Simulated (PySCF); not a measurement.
# CN (SMILES [C]#N): UPBE/STO-3G

What is the energy change on altering one bond length of CN at UPBE/STO-3G? The job is set up through a Python script.

The calculation is run with PySCF 2.14.0.

20 further runs of the same task are left out: 6 that didn't finish, 14 set aside as unsound or not needed.

## Step 1: The system as given

The species is CN (2 atoms), meant as a doublet with charge 0. As SMILES, `[C]#N`. Geometry: relaxed at PBE0-D4/def2-TZVP.

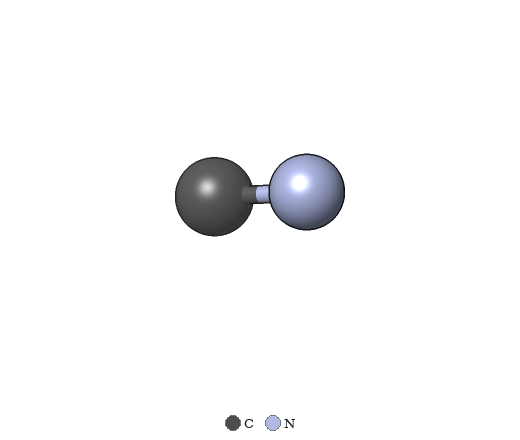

Viewed from a chosen angle; carbon dark grey, nitrogen light blue.

## Step 2: The energy at UPBE/STO-3G

run.py

```python
from pyscf import gto, dft

mol = gto.M(
    atom='''
C    0.495600  -0.160400   0.255200
N   -0.495600   0.160400  -0.255200
''',
    spin=1,
    basis='sto-3g',
    verbose=3,
    max_memory=1860,
)

mf = dft.UKS(mol, xc='pbe')
mf.grids.level = 5
mf.conv_tol = 1e-10
mf.kernel()
if not mf.converged:
    mf = mf.newton().run(mf.mo_coeff, mf.mo_occ)

energy = mf.e_tot
print('E(%s) = %.9f' % ('PBE', energy))
```

Command:

```console
$ OMP_NUM_THREADS=1 python run.py
```

Output:

```text
converged SCF energy = -91.4030129567095  <S^2> = 0.75341976  2S+1 = 2.0034168
E(PBE) = -91.403012957
```

It took 1.8 s on 1 thread of Arm Neoverse V1, shared host; peak memory 0.15 GiB.

## Step 3: The distorted shape, same level

input.py

```python
from pyscf import gto, dft

mol = gto.M(
    atom='''
C      1.873108    -0.606228     0.964522
N     -0.936548     0.303112    -0.482258
''',
    basis='sto-3g',
    unit='bohr',
    charge=0,
    spin=1,
    max_memory=1860,
    verbose=3,
)

mf = dft.UKS(mol)
mf.xc = 'pbe'
mf.grids.level = 5
mf.conv_tol = 1e-10
mf.kernel()
if not mf.converged:
    mf = mf.newton().run(mf.mo_coeff, mf.mo_occ)

e_tot = mf.e_tot
print('E = %.10f Eh' % e_tot)
```

Command:

```console
$ OMP_NUM_THREADS=1 python input.py
```

Output:

```text
converged SCF energy = -91.2527069462272  <S^2> = 1.0245795  2S+1 = 2.2579455
E = -91.2527069462 Eh
```

Run time: 2 s. Hardware: 1 thread of Arm Neoverse V1, shared host; peak memory 0.15 GiB.

## Step 4: Summary of results

Level: UPBE/STO-3G.

| quantity | value |
| --- | --- |
| first shape: total energy | -91.40301 Eh |
| first shape: dipole moment | 0.88 D |
| first shape: HOMO energy (highest over α and β) | -7.17 eV |
| first shape: LUMO energy (lowest over α and β) | -4.95 eV |
| first shape: ⟨S²⟩ | 0.753 |
| distorted shape: total energy | -91.25271 Eh |
| distorted shape: dipole moment | 0.38 D |
| distorted shape: HOMO energy (highest over α and β) | -3.54 eV |
| distorted shape: LUMO energy (lowest over α and β) | -3.04 eV |
| distorted shape: ⟨S²⟩ | 1.025 |
| energy change with the C1–N2 bond stretched from 1.160 to 1.740 Å | 4.090 eV |

With the C1–N2 bond stretched from 1.160 to 1.740 Å the energy rises by 4.09 eV (94 kcal/mol). The first shape isn't relaxed at this level, so the change isn't measured from a minimum. The minimal basis adds a large error of its own. ⟨S²⟩ (distorted shape) is 1.02 where a pure doublet has 0.75: the reference is spin-contaminated.
